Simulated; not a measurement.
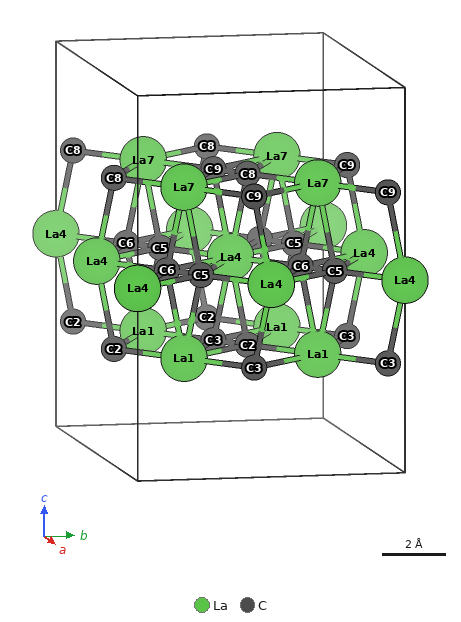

Figure 1. The structure as given in the input (ball-and-stick view of the 2 × 2 repeat of the cell, with the vacuum cut short, seen slightly off an axis; atoms are numbered from 1 in the order of the input). An atom can appear more than once, as a periodic image. Near neighbours in the periodic cell (some may lie outside the picture): La has 8 C at 2.64 to 2.87 Å; C has 1 C at 1.29 Å and 4 La at 2.64 to 2.87 Å; La has 10 C at 2.64 to 2.87 Å; C has 1 C at 1.29 Å and 5 La at 2.64 to 2.87 Å.

# Run report: LaC2, geometry relaxation (part 1 of 2)

System: LaC2 (slab, 9 atoms in the cell).
Method: DFT r2SCAN, scalar-relativistic, plane waves, PAW, no spin polarisation.

The input holds or restrains some coordinates. Forces given for the steps count only the free coordinates. It belongs to a series of runs on one base structure; here: clean slab, lower half held. Figures and captions count atoms from 1; the log counts them from 0 in places.

## The input
```yaml
crystal:
  lattice:
    - [4.3157556043, 0.0, 0.0]
    - [0.6943785074, 4.259528721, 0.0]
    - [0.0, 0.0, 22.5908815944]
  atoms:
    - { symbol: La, position: [0.5, 0.5, 0.3762580032] }
    - { symbol: C, position: [0.0978594343, 0.0978594343, 0.3762580032] }
    - { symbol: C, position: [0.9021405657, 0.9021405657, 0.3762580032] }
    - { symbol: La, position: [0.0, 0.0, 0.5] }
    - { symbol: C, position: [0.5978594343, 0.5978594343, 0.5] }
    - { symbol: C, position: [0.4021405657, 0.4021405657, 0.5] }
    - { symbol: La, position: [0.5, 0.5, 0.6237419968] }
    - { symbol: C, position: [0.0978594343, 0.0978594343, 0.6237419968] }
    - { symbol: C, position: [0.9021405657, 0.9021405657, 0.6237419968] }
basis:
  ecutwfc: 500
kpoints:
  mp_grid: { grid: [7, 7, 1] }
hamiltonian:
  xc: r2scan
scf:
  occupations: { method: gaussian, width: 0.1 }
output:
  forces: true
  eigenvalues: true
  write_density: true
  write_potential: true
  elf: true
  volumetric_format: npy
relax:
  adjacent_minimum: "off"
  f_tol: 0.03
  max_steps: 70
  constraints: [{ sites: [0, 1, 2] }]
efield:
  axis: 3
  dipole_correction: true
  ramp_width: 0.04
```

Command:
```bash
dft run input.yaml --threads 4 --pin off --max-ram 10240MiB --backend cpu --events-out ev --progress --plain --runs-dir out
```

## What the program printed
```
Engine: dft, aarch64-unknown-linux-gnu
Pseudopotentials: kind: paw
Pseudopotential: La, paw, valence charge 11, recommended cutoff 500 eV (meta_gga), La.paw
Pseudopotential: C, paw, valence charge 4, recommended cutoff 500 eV (meta_gga), C.paw
Functional definition: r2SCAN
  parameter k0 = 0.174
  parameter k1 = 0.065
  parameter a1 = 4.9479
  exchange = r2scan_x(k0 = k0, k1 = k1, a1 = a1)
  correlation = r2scan_c
Crystal: 9 atoms, lattice volume = 415.290 Å³
Basis set: ecut = 500 eV, 10507 PW (Γ), exchange–correlation on 128×128×720 points (64 copies of the dense FFT grid, shifted against one another)
Bands: 38, of which v1, the nominal top of the filled ones, is band 29 counted from 1 (28 counted from 0)
Symmetry: 4 space group operations
k-points: 16 of 49
Non-local potential: La, projectors of the file, l = 0: 3, l = 1: 2, l = 2: 2, l = 3: 3
Non-local potential: C, projectors of the file, l = 0: 2, l = 1: 2, l = 2: 1
PAW form: soft (Blöchl's): semilocal exchange-correlation on the pseudo side does not see the compensation charge
PAW frozen core: La, regenerated for the run's functional (the file was generated under x = pbe(κ = 0.804, μ = 0.2195149727645171), c = pbe(β = 0.06672455060314922))
PAW frozen core: C, regenerated for the run's functional (the file was generated under x = pbe(κ = 0.804, μ = 0.2195149727645171), c = pbe(β = 0.06672455060314922))
PAW one-centre angular grid: La, 974 points (default); XC on 160 Gauss nodes
PAW one-centre angular grid: C, 302 points (default); XC on 239 of its mesh's 2573 points in the sphere
Initial density: superposition of atomic densities (neutral atoms: chi_scale 0, normalization atom), corrected by the library's trained network
Initial wavefunctions: pseudopotential atomic-orbital guess
Functional: x = r2scan, c = r2scan; τ floored in thin density (d = 2e-4 eV/Å³)
SCF iter   1: F=—  HF=-20305.238566 eV  |F-HF|=—  |Δ(HF+E_count)|=         —  Δρ=6.19e-3  dr2=4.54e-1  dr2_τ=9.30e-1  ethr=1.77e-3  p=0.000 e·Å  D=2.67e-15 V/Å  ΔV_dip=-0.00 eV  dr2_dipole=1.75e-8  V_vac-E_F(+/−)=2.25/2.25 eV  ⟨swp⟩=8.8  Hψ=3313  notcnv=0  defer=1
efield: sawtooth ramp at fractional position 0.9800 (placed from the atoms, in the widest stretch of the axis that holds none; the zero of the levels goes with the place), width 0.0400; the density the first Hamiltonian is built on has a dipole p = 0.000 e·Å; the dipole correction subtracts the counter field D = 2.67e-15 V/Å, which shifts the + side's vacuum level by -0.00 eV against the − side's; the planar-averaged density in the ramp window peaks in size at 1.1e-5 e/Å³
preconditioner: auto → LDOS  [insulator: Δε(μ)=0.106 eV  Ē_g=11.812 eV  σ=0.100 eV  W_gap=0.54  n_scr=56 (ndim 8)  ℏωp=13.0 eV  f_vac=0.572  D(μ)=3.16/eV (n_scr^D=8)  ε∞_Penn≈2.2  β→1.0]
SCF iter   2: F=—  HF=-20305.279402 eV  |F-HF|=—  |Δ(HF+E_count)|=   4.08e-2  Δρ=3.21e-3  dr2=5.21e-2  dr2_τ=8.84e-3  ethr=7.97e-4  p=-0.000 e·Å  D=-3.62e-5 V/Å  ΔV_dip=0.00 eV  dr2_dipole=9.87e-10  V_vac-E_F(+/−)=1.57/1.57 eV  ⟨swp⟩=5.0  Hψ=1408  notcnv=0  defer=61
SCF iter   3: F=—  HF=-20305.274193 eV  |F-HF|=—  |Δ(HF+E_count)|=   5.21e-3  Δρ=6.91e-4  dr2=5.07e-3  dr2_τ=1.92e-4  ethr=9.14e-5  p=-0.000 e·Å  D=-1.16e-5 V/Å  ΔV_dip=0.00 eV  dr2_dipole=7.05e-10  V_vac-E_F(+/−)=1.64/1.64 eV  ⟨swp⟩=3.5  Hψ=1126  notcnv=0  defer=62
SCF iter   4: F=—  HF=-20305.274062 eV  |F-HF|=—  |Δ(HF+E_count)|=   1.31e-4  Δρ=2.23e-4  dr2=2.90e-4  dr2_τ=1.68e-5  ethr=8.89e-6  p=-0.000 e·Å  D=-2.12e-6 V/Å  ΔV_dip=0.00 eV  dr2_dipole=7.47e-10  V_vac-E_F(+/−)=1.59/1.59 eV  ⟨swp⟩=2.1  Hψ=1109  notcnv=0  defer=61
iter 5 did not close the SCF: its close was put off for the readings that it lacked (scf_convergence_deferred on its scf_iter line)
SCF iter   5: F=-20305.274089 eV  HF=-20305.274084 eV  |F-HF|=5.37e-6  |Δ(HF+E_count)|=   2.17e-5  Δρ=5.77e-5  dr2=1.70e-5  dr2_τ=9.97e-7  ethr=5.09e-7  p=-0.000 e·Å  D=-1.44e-6 V/Å  ΔV_dip=0.00 eV  dr2_dipole=3.51e-11  V_vac-E_F(+/−)=1.59/1.59 eV  ⟨swp⟩=2.0  Hψ=1004  notcnv=0  defer=61
SCF iter   6: F=-20305.274095 eV  HF=-20305.274095 eV  |F-HF|=2.00e-7  |Δ(HF+E_count)|=   1.09e-5  Δρ=1.75e-5  dr2=1.49e-6  dr2_τ=1.43e-7  ethr=2.98e-8  p=-0.000 e·Å  D=-5.82e-7 V/Å  ΔV_dip=0.00 eV  dr2_dipole=5.63e-14  V_vac-E_F(+/−)=1.59/1.59 eV  ⟨swp⟩=28.3  Hψ=7342  notcnv=0
SCF 1 converged in 6 iterations: F = -20305.274095 eV  dr2 = 1.49e-6
  greatest PAW one-centre occupation: 0.967 electrons in one spin orbital (limit 2), on the La atom at site 3 (counted from 0), in its partial waves of l = 0
relax step   1: F+E_penalty+E_count = -20305.27409496 eV  Δ(F+E_penalty+E_count) = +0.000e0 eV  max|allowed force component| = 9.331e-1 eV/Å  Δτ_max = 0.0000 Å  (6 SCF iters, dr2 threshold 2.25e-5 eV, accepted)
Initial density: handed on by an earlier stage of this run
Initial wavefunctions: those handed on with the density
iter 1 solved again at ethr=2.66e-4 eV; its pass at ethr=3.10e-3 eV (dr2=1.51e-1 eV) is discarded
SCF iter   1: F=—  HF=-20305.166248 eV  |F-HF|=—  |Δ(HF+E_count)|=         —  Δρ=5.27e-3  dr2=1.55e-1  dr2_τ=1.84e-1  ethr=2.66e-4  p=-0.000 e·Å  D=-5.83e-7 V/Å  ΔV_dip=0.00 eV  dr2_dipole=4.38e-2  V_vac-E_F(+/−)=1.66/1.66 eV  ⟨swp⟩=1.4  Hψ=2697  notcnv=0  defer=48
efield: sawtooth ramp at fractional position 0.9800 (handed on by an earlier solve), width 0.0400; the density the first Hamiltonian is built on has a dipole p = -0.000 e·Å; the dipole correction subtracts the counter field D = -5.83e-7 V/Å, which shifts the + side's vacuum level by +0.00 eV against the − side's; the planar-averaged density in the ramp window peaks in size at 1.0e-7 e/Å³
preconditioner: auto → LDOS  [metal: Δε(μ)=0.100 eV  Ē_g=11.614 eV  σ=0.100 eV  W_gap=0.49  n_scr=56 (ndim 8)  ℏωp=13.0 eV  f_vac=0.584  D(μ)=3.09/eV (n_scr^D=8)  β→1.0]
SCF iter   2: F=—  HF=-20305.356008 eV  |F-HF|=—  |Δ(HF+E_count)|=   1.90e-1  Δρ=1.70e-3  dr2=1.98e-2  dr2_τ=1.10e-3  ethr=2.66e-4  p=-0.095 e·Å  D=-4.13e-2 V/Å  ΔV_dip=0.93 eV  dr2_dipole=3.45e-3  V_vac-E_F(+/−)=2.42/1.49 eV  ⟨swp⟩=4.0  Hψ=1177  notcnv=0  defer=48
SCF iter   3: F=—  HF=-20305.353163 eV  |F-HF|=—  |Δ(HF+E_count)|=   2.85e-3  Δρ=3.83e-4  dr2=1.14e-3  dr2_τ=3.10e-5  ethr=3.47e-5  p=-0.082 e·Å  D=-3.58e-2 V/Å  ΔV_dip=0.81 eV  dr2_dipole=2.12e-4  V_vac-E_F(+/−)=2.35/1.54 eV  ⟨swp⟩=2.1  Hψ=963  notcnv=0  defer=53
SCF iter   4: F=—  HF=-20305.353103 eV  |F-HF|=—  |Δ(HF+E_count)|=   5.94e-5  Δρ=9.78e-5  dr2=8.87e-5  dr2_τ=3.03e-6  ethr=2.01e-6  p=-0.089 e·Å  D=-3.88e-2 V/Å  ΔV_dip=0.88 eV  dr2_dipole=8.96e-6  V_vac-E_F(+/−)=2.41/1.53 eV  ⟨swp⟩=2.0  Hψ=1018  notcnv=0  defer=53
SCF iter   5: F=-20305.353100 eV  HF=-20305.353115 eV  |F-HF|=1.42e-5  |Δ(HF+E_count)|=   1.12e-5  Δρ=4.33e-5  dr2=2.17e-5  dr2_τ=5.85e-7  ethr=9.55e-8  p=-0.088 e·Å  D=-3.85e-2 V/Å  ΔV_dip=0.87 eV  dr2_dipole=7.05e-7  V_vac-E_F(+/−)=2.41/1.54 eV  ⟨swp⟩=30.4  Hψ=8631  notcnv=0
SCF 2 converged in 5 iterations: F = -20305.353100 eV  dr2 = 2.17e-5
  greatest PAW one-centre occupation: 0.966 electrons in one spin orbital (limit 2), on the La atom at site 3 (counted from 0), in its partial waves of l = 0
relax step   2: F+E_penalty+E_count = -20305.35310034 eV  Δ(F+E_penalty+E_count) = -7.901e-2 eV  max|allowed force component| = 4.461e-1 eV/Å  Δτ_max = 0.1950 Å  (5 SCF iters, dr2 threshold 5.44e-5 eV, accepted)
SCF iter   1: F=—  HF=-20305.319737 eV  |F-HF|=—  |Δ(HF+E_count)|=         —  Δρ=9.45e-3  dr2=6.72e-1  dr2_τ=3.50e-1  ethr=2.92e-3  p=-0.088 e·Å  D=-3.85e-2 V/Å  ΔV_dip=0.87 eV  dr2_dipole=1.30e-1  V_vac-E_F(+/−)=2.45/1.58 eV  ⟨swp⟩=5.3  Hψ=1570  notcnv=0  defer=46
efield: sawtooth ramp at fractional position 0.9800 (handed on by an earlier solve), width 0.0400; the density the first Hamiltonian is built on has a dipole p = -0.088 e·Å; the dipole correction subtracts the counter field D = -3.85e-2 V/Å, which shifts the + side's vacuum level by +0.87 eV against the − side's; the planar-averaged density in the ramp window peaks in size at 8.3e-8 e/Å³
preconditioner: auto → LDOS  [metal: Δε(μ)=0.036 eV  Ē_g=11.631 eV  σ=0.100 eV  W_gap=0.20  n_scr=56 (ndim 8)  ℏωp=13.0 eV  f_vac=0.585  D(μ)=2.84/eV (n_scr^D=6)  β→1.0]
SCF iter   2: F=—  HF=-20305.426286 eV  |F-HF|=—  |Δ(HF+E_count)|=   1.07e-1  Δρ=4.75e-3  dr2=1.79e-1  dr2_τ=4.53e-3  ethr=1.18e-3  p=-0.026 e·Å  D=-1.13e-2 V/Å  ΔV_dip=0.26 eV  dr2_dipole=2.17e-2  V_vac-E_F(+/−)=1.84/1.59 eV  ⟨swp⟩=4.2  Hψ=1353  notcnv=0  defer=57
SCF iter   3: F=—  HF=-20305.384542 eV  |F-HF|=—  |Δ(HF+E_count)|=   4.17e-2  Δρ=7.56e-4  dr2=5.27e-3  dr2_τ=1.22e-4  ethr=3.13e-4  p=-0.064 e·Å  D=-2.79e-2 V/Å  ΔV_dip=0.63 eV  dr2_dipole=5.79e-4  V_vac-E_F(+/−)=2.24/1.61 eV  ⟨swp⟩=3.5  Hψ=965  notcnv=0  defer=57
SCF iter   4: F=—  HF=-20305.384631 eV  |F-HF|=—  |Δ(HF+E_count)|=   8.95e-5  Δρ=2.40e-4  dr2=8.52e-4  dr2_τ=1.84e-5  ethr=9.24e-6  p=-0.065 e·Å  D=-2.84e-2 V/Å  ΔV_dip=0.64 eV  dr2_dipole=1.48e-4  V_vac-E_F(+/−)=2.22/1.58 eV  ⟨swp⟩=2.0  Hψ=1057  notcnv=0  defer=57
SCF iter   5: F=—  HF=-20305.384581 eV  |F-HF|=—  |Δ(HF+E_count)|=   5.03e-5  Δρ=6.18e-5  dr2=4.32e-5  dr2_τ=7.34e-7  ethr=1.49e-6  p=-0.065 e·Å  D=-2.85e-2 V/Å  ΔV_dip=0.64 eV  dr2_dipole=9.72e-6  V_vac-E_F(+/−)=2.23/1.58 eV  ⟨swp⟩=2.0  Hψ=956  notcnv=0  defer=57
SCF iter   6: F=-20305.384589 eV  HF=-20305.384589 eV  |F-HF|=1.42e-8  |Δ(HF+E_count)|=   8.04e-6  Δρ=1.82e-5  dr2=1.61e-6  dr2_τ=8.55e-8  ethr=2.18e-8  p=-0.065 e·Å  D=-2.84e-2 V/Å  ΔV_dip=0.64 eV  dr2_dipole=1.07e-7  V_vac-E_F(+/−)=2.23/1.58 eV  ⟨swp⟩=28.1  Hψ=7649  notcnv=0
SCF 3 converged in 6 iterations: F = -20305.384589 eV  dr2 = 1.61e-6
relax step   3: F+E_penalty+E_count = -20305.38458907 eV  Δ(F+E_penalty+E_count) = -3.149e-2 eV  max|allowed force component| = 7.530e-2 eV/Å  Δτ_max = 0.0973 Å  (6 SCF iters, dr2 threshold 1.24e-5 eV, accepted)
SCF iter   1: F=—  HF=-20305.378948 eV  |F-HF|=—  |Δ(HF+E_count)|=         —  Δρ=1.82e-3  dr2=1.80e-2  dr2_τ=1.32e-2  ethr=4.96e-4  p=-0.065 e·Å  D=-2.84e-2 V/Å  ΔV_dip=0.64 eV  dr2_dipole=2.04e-3  V_vac-E_F(+/−)=2.21/1.57 eV  ⟨swp⟩=2.9  Hψ=1313  notcnv=0  defer=56
efield: sawtooth ramp at fractional position 0.9800 (handed on by an earlier solve), width 0.0400; the density the first Hamiltonian is built on has a dipole p = -0.065 e·Å; the dipole correction subtracts the counter field D = -2.84e-2 V/Å, which shifts the + side's vacuum level by +0.64 eV against the − side's; the planar-averaged density in the ramp window peaks in size at 6.9e-8 e/Å³
preconditioner: auto → LDOS  [metal: Δε(μ)=0.050 eV  Ē_g=11.607 eV  σ=0.100 eV  W_gap=0.27  n_scr=56 (ndim 8)  ℏωp=13.0 eV  f_vac=0.582  D(μ)=3.11/eV (n_scr^D=8)  β→1.0]
SCF iter   2: F=—  HF=-20305.387063 eV  |F-HF|=—  |Δ(HF+E_count)|=   8.11e-3  Δρ=8.50e-4  dr2=5.22e-3  dr2_τ=1.29e-4  ethr=3.15e-5  p=-0.071 e·Å  D=-3.09e-2 V/Å  ΔV_dip=0.70 eV  dr2_dipole=1.17e-4  V_vac-E_F(+/−)=2.29/1.59 eV  ⟨swp⟩=2.0  Hψ=1190  notcnv=0  defer=56
SCF iter   3: F=—  HF=-20305.385853 eV  |F-HF|=—  |Δ(HF+E_count)|=   1.21e-3  Δρ=1.46e-4  dr2=2.77e-4  dr2_τ=4.43e-6  ethr=9.16e-6  p=-0.066 e·Å  D=-2.89e-2 V/Å  ΔV_dip=0.65 eV  dr2_dipole=5.03e-5  V_vac-E_F(+/−)=2.23/1.57 eV  ⟨swp⟩=2.0  Hψ=841  notcnv=0  defer=56
SCF iter   4: F=—  HF=-20305.385839 eV  |F-HF|=—  |Δ(HF+E_count)|=   1.40e-5  Δρ=4.36e-5  dr2=2.85e-5  dr2_τ=6.36e-7  ethr=4.86e-7  p=-0.067 e·Å  D=-2.91e-2 V/Å  ΔV_dip=0.66 eV  dr2_dipole=6.25e-6  V_vac-E_F(+/−)=2.23/1.58 eV  ⟨swp⟩=2.0  Hψ=957  notcnv=0  defer=56
SCF iter   5: F=—  HF=-20305.385925 eV  |F-HF|=—  |Δ(HF+E_count)|=   8.64e-5  Δρ=1.26e-5  dr2=1.11e-6  dr2_τ=4.24e-8  ethr=4.99e-8  p=-0.067 e·Å  D=-2.91e-2 V/Å  ΔV_dip=0.66 eV  dr2_dipole=1.26e-7  V_vac-E_F(+/−)=2.23/1.58 eV  ⟨swp⟩=2.0  Hψ=977  notcnv=0  defer=55
SCF iter   6: F=—  HF=-20305.385926 eV  |F-HF|=—  |Δ(HF+E_count)|=   3.31e-7  Δρ=3.57e-6  dr2=1.30e-7  dr2_τ=2.32e-9  ethr=1.75e-10  p=-0.067 e·Å  D=-2.91e-2 V/Å  ΔV_dip=0.66 eV  dr2_dipole=3.26e-8  V_vac-E_F(+/−)=2.23/1.58 eV  ⟨swp⟩=20.9  Hψ=5914  notcnv=0
SCF iter   7: F=-20305.385926 eV  HF=-20305.385926 eV  |F-HF|=1.07e-9  |Δ(HF+E_count)|=   3.81e-8  Δρ=7.62e-7  dr2=3.37e-9  dr2_τ=1.78e-10  ethr=1.75e-10  p=-0.067 e·Å  D=-2.91e-2 V/Å  ΔV_dip=0.66 eV  dr2_dipole=1.65e-10  V_vac-E_F(+/−)=2.23/1.58 eV  ⟨swp⟩=11.8  Hψ=4381  notcnv=0
SCF 4 converged in 7 iterations: F = -20305.385926 eV  dr2 = 3.37e-9
relax step   4: F+E_penalty+E_count = -20305.38592570 eV  Δ(F+E_penalty+E_count) = -1.337e-3 eV  max|allowed force component| = 4.509e-3 eV/Å  Δτ_max = 0.0222 Å  (7 SCF iters, accepted)
iter 1 solved again at ethr=5.96e-12 eV; its pass at ethr=3.10e-3 eV (dr2=3.40e-9 eV) is discarded
SCF iter   1: F=—  HF=-20305.385926 eV  |F-HF|=—  |Δ(HF+E_count)|=         —  Δρ=7.62e-7  dr2=3.37e-9  dr2_τ=1.78e-10  ethr=5.96e-12  p=-0.067 e·Å  D=-2.91e-2 V/Å  ΔV_dip=0.66 eV  dr2_dipole=1.65e-10  V_vac-E_F(+/−)=2.23/1.58 eV  ⟨swp⟩=1.0  Hψ=1978  notcnv=0
efield: sawtooth ramp at fractional position 0.9800 (kept from the solve that this one continues, or follows in the run), width 0.0400; the density the first Hamiltonian is built on has a dipole p = -0.067 e·Å; the dipole correction subtracts the counter field D = -2.91e-2 V/Å, which shifts the + side's vacuum level by +0.66 eV against the − side's; the planar-averaged density in the ramp window peaks in size at 4.6e-8 e/Å³
preconditioner: auto → LDOS  [metal: Δε(μ)=0.056 eV  Ē_g=11.609 eV  σ=0.100 eV  W_gap=0.29  n_scr=56 (ndim 8)  ℏωp=13.0 eV  f_vac=0.583  D(μ)=3.11/eV (n_scr^D=8)  β→1.0]
SCF iter   2: F=-20305.385926 eV  HF=-20305.385926 eV  |F-HF|=8.37e-11  |Δ(HF+E_count)|=   2.67e-9  Δρ=2.97e-7  dr2=5.12e-10  dr2_τ=3.06e-11  ethr=5.92e-12  p=-0.067 e·Å  D=-2.91e-2 V/Å  ΔV_dip=0.66 eV  dr2_dipole=1.69e-11  V_vac-E_F(+/−)=2.23/1.58 eV  ⟨swp⟩=8.9  Hψ=3926  notcnv=0
SCF 5 converged in 2 iterations: F = -20305.385926 eV  dr2 = 5.12e-10
```

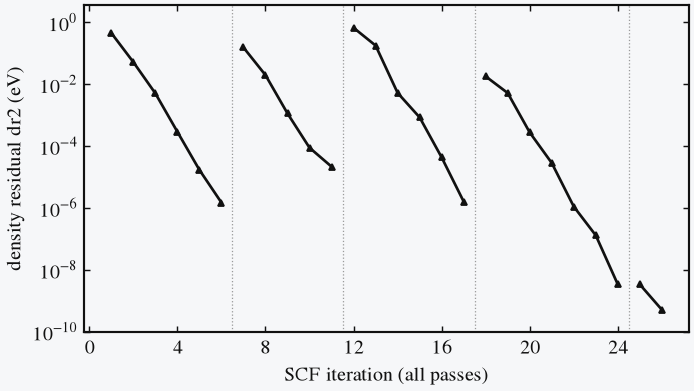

Figure 2. Convergence of the self-consistent field: density residual dr2 against the SCF iteration. Dotted lines part the SCF passes that the log prints in full.

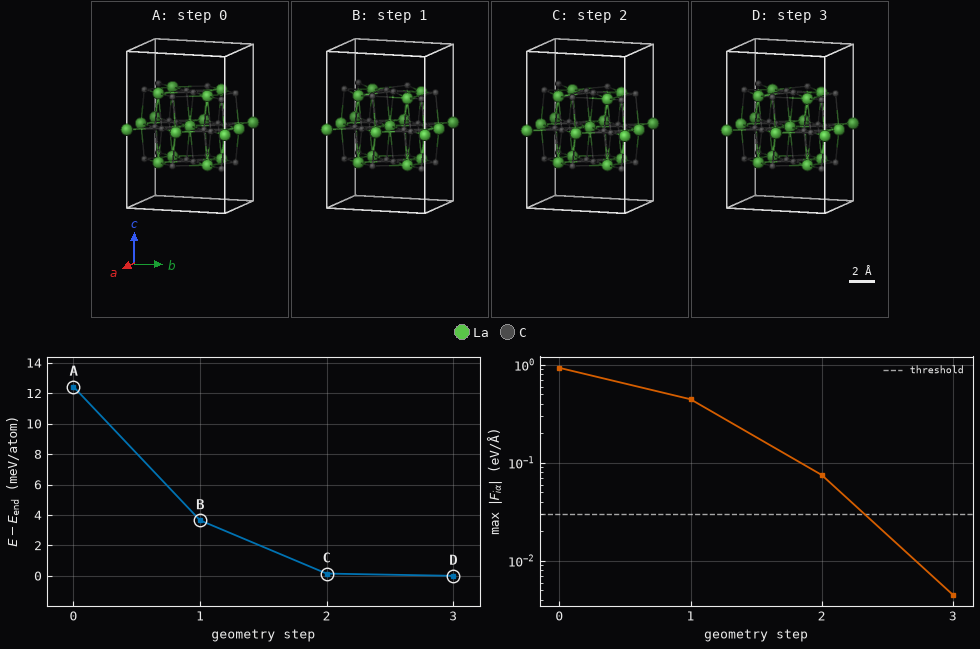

Figure 3. Frames of the restrained relaxation (ball-and-stick view of the 2 × 2 repeat of the cell, with the vacuum cut short, seen slightly off an axis) above the curves, on which the letters mark them (the first geometry is step 0 here and step 1 in the log).

The r2SCAN relaxation behind this (9 atoms in its input) needed 72 s on 4 threads of Arm Neoverse V2, with a peak memory of 1.5 GiB. The host was shared, and the program was a development build.
